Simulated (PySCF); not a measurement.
## Single-point calculation of SiHCl$_{3}$

- system: SiHCl$_{3}$, multiplicity 3
- method: wB97X/def2-SVPD, UKS (PySCF 2.14.0)

The geometry is that of the parent species in another charge or spin state. The geometry comes from this level: PBE0-D4/def2-TZVP.

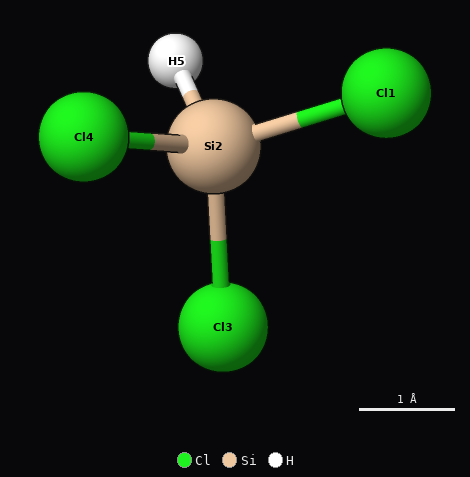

*The structure (ball-and-stick view, seen at a tilt; atoms are numbered from 1 in the order of the input).*

Bond lengths as drawn: Cl–Si 2.03 Å and H–Si 1.47 Å.

**Input (input.py)**
```python
from pyscf import gto, dft

molecule = gto.M(
    atom=[
    ('Cl', (1.690930, -0.571430, 0.891880)),
    ('Si', (-0.081300, -0.012690, 0.075440)),
    ('Cl', (0.017700, 1.933700, -0.491290)),
    ('Cl', (-0.476020, -1.170520, -1.544190)),
    ('H', (-1.151310, -0.179060, 1.068150)),
],
    verbose=3,
    basis='def2-svpd',
    spin=2,
    max_memory=1860,
)

ks = dft.UKS(molecule, xc='wb97x')
ks.grids.level = 5
ks.conv_tol = 1e-10
ks.kernel()
if not ks.converged:
    ks = ks.newton().run(ks.mo_coeff, ks.mo_occ)

energy = ks.e_tot
print('Final energy', energy)
```

Launch command:
```bash
OMP_NUM_THREADS=1 python input.py
```

**Log**
```
WARN: HOMO 0.00437833714526503 >= LUMO -0.391126354037199

WARN: HOMO -0.174174166301408 >= LUMO -0.299807915817625

WARN: HOMO -0.143944070470975 >= LUMO -0.260582681031941

WARN: HOMO -0.142247501291367 >= LUMO -0.246655281211723

WARN: HOMO -0.143315076281997 >= LUMO -0.24617701982473

WARN: HOMO -0.143163968376302 >= LUMO -0.246101742872248

WARN: HOMO -0.143255247293624 >= LUMO -0.245951538950838

WARN: HOMO -0.143055689867415 >= LUMO -0.24589074077154

WARN: HOMO -0.143086800278187 >= LUMO -0.246020751164866

WARN: HOMO -0.143059993236617 >= LUMO -0.246044256282505

WARN: HOMO -0.143058627679121 >= LUMO -0.24606221535123

WARN: HOMO -0.143056639375156 >= LUMO -0.246076320690011

WARN: HOMO -0.143048812431098 >= LUMO -0.246088448802131

WARN: HOMO -0.143044413278066 >= LUMO -0.246096113227688

WARN: HOMO -0.143043061910445 >= LUMO -0.246098220473762

WARN: HOMO -0.143043214926712 >= LUMO -0.246097948511986

WARN: HOMO -0.143044406443272 >= LUMO -0.246097551030904

WARN: HOMO -0.143040713680895 >= LUMO -0.246096485926518

WARN: HOMO -0.14304343711283 >= LUMO -0.24610073326352

WARN: HOMO -0.143041085298529 >= LUMO -0.246100327708896

WARN: HOMO -0.143040657691983 >= LUMO -0.24610099928275

WARN: HOMO -0.143040841490433 >= LUMO -0.246101287137549

converged SCF energy = -1670.02327518214  <S^2> = 2.0122333  2S+1 = 3.0081445
Final energy -1670.0232751821416
```

**Results in brief**

| quantity | value |
| --- | --- |
| outcome | converged |
| total energy | −1670.023275 hartree |
| basis functions | 113 |
| ⟨S²⟩ | 2.012 |
| dipole moment | 1.06 D |
| hardware | 1 thread of Arm Neoverse V1, 24 GiB of memory available, shared host |
| wall time | 96 s |
| peak memory | 0.63 GiB |
